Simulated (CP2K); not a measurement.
# CH5FOSn (SMILES [CH3][SnH]([OH])[F]): PM6

What is the vertical ionisation energy of CH5FOSn at PM6? 

Program for the calculation: CP2K 2026.2.

2 further runs of the same task are left out: 2 set aside as unsound or not needed.

**1. Starting point**

CH5FOSn has 9 atoms, charge 0, and is taken as a singlet. As SMILES, `[CH3][SnH]([OH])[F]`. Geometry: relaxed at PBE0-D4/def2-TZVP. This is one conformer, not always the lowest.

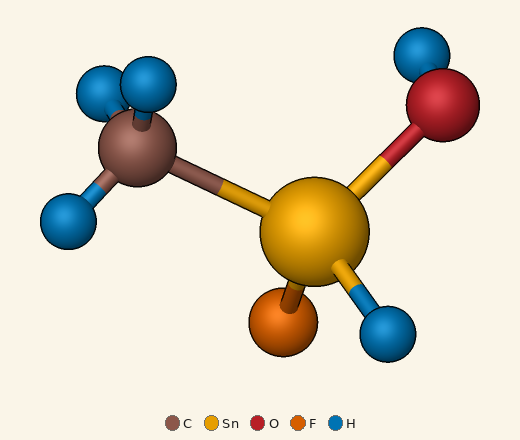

The structure, seen from a chosen angle (carbon brown, tin amber, oxygen red, fluorine orange, hydrogen blue).

**2. The energy at PM6**

Contents of qs.inp:

```
&GLOBAL
 PROJECT qs
 RUN_TYPE ENERGY
 PRINT_LEVEL MEDIUM
&END
&FORCE_EVAL
 METHOD Quickstep
 &DFT
  CHARGE 0
  MULTIPLICITY 1
  &QS
   METHOD PM6
   EPS_DEFAULT 1.0E-10
   &SE
    &COULOMB
     CUTOFF [angstrom] 50
     RC_RANGE [angstrom] 0
    &END
    &EXCHANGE
     CUTOFF [angstrom] 50
     RC_RANGE [angstrom] 0
    &END
   &END
  &END
  # cluster boundary conditions
  &POISSON
   PERIODIC NONE
   POISSON_SOLVER ANALYTIC
  &END
  # self-consistent field
  &SCF
   SCF_GUESS ATOMIC
   EPS_SCF 1.0E-06
   MAX_SCF 100
   &DIAGONALIZATION
    ALGORITHM STANDARD
   &END
   &MIXING
    METHOD DIRECT_P_MIXING
    ALPHA 0.4
   &END
  &END
  &PRINT
   &MOMENTS
    PERIODIC F
    REFERENCE COM
    MAX_MOMENT 1
   &END
   &MO ON
    ENERGIES T
    OCCUPATION_NUMBERS T
    NDIGITS 6
    &EACH
     QS_SCF 0
    &END
    ADD_LAST NUMERIC
   &END
   &HIRSHFELD OFF
   &END
  &END
 &END
 # atoms, cell and kinds
 &SUBSYS
  # box in angstrom
  &CELL
   ABC [angstrom] 19.5 19.5 18.8
   PERIODIC NONE
  &END
  &COORD
   C      8.994000    10.926200     9.273800
   Sn     9.070800     8.847900     9.684000
   O     10.869400     8.258900    10.171400
   F      8.728800     8.009300     7.981800
   H      7.980300    11.208700     8.990600
   H      9.298400    11.490700    10.154900
   H      9.671800    11.144400     8.448800
   H      8.033300     8.128300    10.818200
   H     11.519700     8.386900     9.477000
  &END
 &END
&END
```

Launch:

```bash
$ OMP_NUM_THREADS=1 cp2k.psmp qs.inp > qs.out
```

Standard output:

```text
CP2K| version string:                                       CP2K version 2026.2
[...]
 GLOBAL| Method name                                                        CP2K
[...]
 GLOBAL| Run type                                                         ENERGY
[...]
                             - Atoms:                                          9
[...]
                             - Spherical basis functions:                     21
[...]
 Number of electrons:                                                         26
[...]
     1 P_Mix/Diag. 0.40E+00    0.0     0.77290988       -32.5629657735 -3.26E+01
[...]
    17 DIIS/Diag.  0.12E-06    0.0     0.00000023       -37.7696295006 -4.50E-12
  *** SCF run converged in    17 steps ***
  Core-core repulsion energy [eV]:                           1424.98120720002044
  Core Hamiltonian energy [eV]:                             -1748.91087038893056
  Two-electron integral energy [eV]:                        -1407.66844654530837
  Electronic energy [eV]:                                   -2452.74509366158463
  Total energy [eV]:                                        -1027.76388646156443
  Atomic reference energy [eV]:                              1023.30061700867191
  Heat of formation [kcal/mol]:                              -102.92544685984585
[...]
 SE_DIPOLE| Moment [Debye]          0.96149421      -2.59339629      -1.43711528
 SE_DIPOLE| Derivative [a.u.]       0.00000000       0.00000000       0.00000000
 ENERGY| Total FORCE_EVAL ( QS ) energy [hartree]            -37.769629500630323
[...]
```

It took 1.1 s on 1 thread of Intel Xeon at 2.70GHz, shared host; peak memory 0.19 GiB.

**3. The doublet cation at the same level**

Contents of gas.inp:

```
&GLOBAL
 PROJECT_NAME gas
 RUN_TYPE ENERGY
 PRINT_LEVEL MEDIUM
&END GLOBAL

&FORCE_EVAL
 METHOD QS
 &DFT
  CHARGE 1
  MULTIPLICITY 2
  LSD T
  &QS
   METHOD PM6
   EPS_DEFAULT 1.0E-10
   &SE
    &COULOMB
     CUTOFF [angstrom] 50
     RC_RANGE [angstrom] 0
    &END COULOMB
    &EXCHANGE
     CUTOFF [angstrom] 50
     RC_RANGE [angstrom] 0
    &END EXCHANGE
   &END SE
  &END QS
  &POISSON
   PERIODIC NONE
   POISSON_SOLVER ANALYTIC
  &END POISSON
  &SCF
   SCF_GUESS ATOMIC
   EPS_SCF 1.0E-06
   MAX_SCF 100
   &DIAGONALIZATION
    ALGORITHM STANDARD
   &END DIAGONALIZATION
   &MIXING
    METHOD DIRECT_P_MIXING
    ALPHA 0.4
   &END MIXING
  &END SCF
  ! extra output
  &PRINT
   &MOMENTS
    PERIODIC F
    REFERENCE COM
    MAX_MOMENT 1
   &END MOMENTS
   &MO ON
    ENERGIES T
    OCCUPATION_NUMBERS T
    NDIGITS 6
    &EACH
     QS_SCF 0
    &END EACH
    ADD_LAST NUMERIC
   &END MO
   &HIRSHFELD OFF
   &END HIRSHFELD
  &END PRINT
 &END DFT
 ! structure
 &SUBSYS
  ! box in angstrom
  &CELL
   ABC 19.5 19.5 18.8
   PERIODIC NONE
  &END CELL
  &COORD
   C      8.994000    10.926200     9.273800
   Sn     9.070800     8.847900     9.684000
   O     10.869400     8.258900    10.171400
   F      8.728800     8.009300     7.981800
   H      7.980300    11.208700     8.990600
   H      9.298400    11.490700    10.154900
   H      9.671800    11.144400     8.448800
   H      8.033300     8.128300    10.818200
   H     11.519700     8.386900     9.477000
  &END COORD
 &END SUBSYS
&END FORCE_EVAL
```

Launch:

```bash
$ OMP_NUM_THREADS=1 cp2k.psmp -i gas.inp > gas.out 2>&1
```

Standard output:

```text
CP2K| version string:                                       CP2K version 2026.2
[...]
 GLOBAL| Method name                                                        CP2K
[...]
 GLOBAL| Run type                                                         ENERGY
[...]
                             - Atoms:                                          9
[...]
                             - Spherical basis functions:                     21
[...]
 Number of electrons:                                                         13
[...]
     1 P_Mix/Diag. 0.40E+00    0.0     0.39700247       -32.0711372076 -3.21E+01
[...]
    47 DIIS/Diag.  0.45E-06    0.0     0.00000086       -37.3733668776 -5.28E-12
  *** SCF run converged in    47 steps ***
  Core-core repulsion energy [eV]:                           1424.98120720002044
  Core Hamiltonian energy [eV]:                             -1686.65210760579726
  Two-electron integral energy [eV]:                        -1510.62026342586319
  Electronic energy [eV]:                                   -2441.96223931872873
  Total energy [eV]:                                        -1016.98103211870841
  Atomic reference energy [eV]:                              1023.30061700867191
  Heat of formation [kcal/mol]:                               145.73310117915400
[...]
 SE_DIPOLE| Moment [Debye]         -3.33695610      -2.09641378      -2.91324753
 SE_DIPOLE| Derivative [a.u.]       0.00000000       0.00000000       0.00000000
 ENERGY| Total FORCE_EVAL ( QS ) energy [hartree]            -37.373366877615730
[...]
```

It took 1.2 s on 1 thread of Intel Xeon at 2.70GHz, shared host; peak memory 0.19 GiB.

**4. Outcome**

At PM6:

```
                                          quantity            value
                     singlet CH5FOSn: total energy     -37.76963 Eh
                    singlet CH5FOSn: dipole moment           3.12 D
                      singlet CH5FOSn: HOMO energy        -11.08 eV
                singlet CH5FOSn: heat of formation  -102.9 kcal/mol
                      doublet cation: total energy     -37.37337 Eh
doublet cation: HOMO energy (highest over α and β)        -16.40 eV
                 doublet cation: heat of formation   145.7 kcal/mol
vertical ionisation energy (to the doublet cation)        10.783 eV
```

**Reading.** Removing an electron at fixed nuclei costs 10.78 eV (249 kcal/mol).
